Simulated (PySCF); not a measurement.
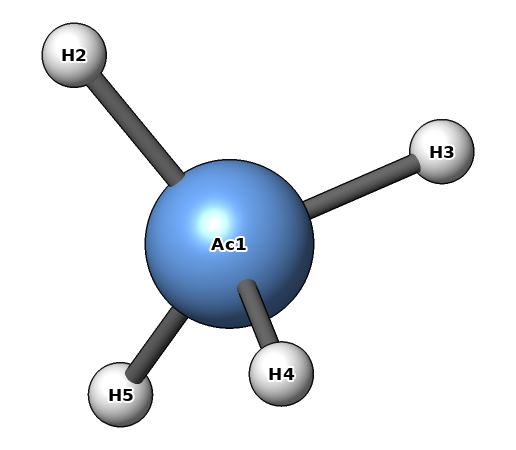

The thickness of each stick grows with its Mayer bond order. The species has charge −1 and is a spin singlet. The computed structure is the end point of a PBE0/RSC97/def2-TZVP with core potentials optimisation. Computed with PBE0/RSC97/def2-TZVP, core potentials on Ac (PySCF 2.14.0).

List the Mayer bond orders of Ac1–H2 (one bond of each equivalent set).

| bond | Mayer order | length (Å) |
| --- | --- | --- |
| Ac1–H2 | 0.90 | 2.298 |

The search tried a few shapes and spins; others may lie lower.

The PySCF run behind this (5 atoms in its input) took 20 s of wall time on 4 threads (processor not recorded).
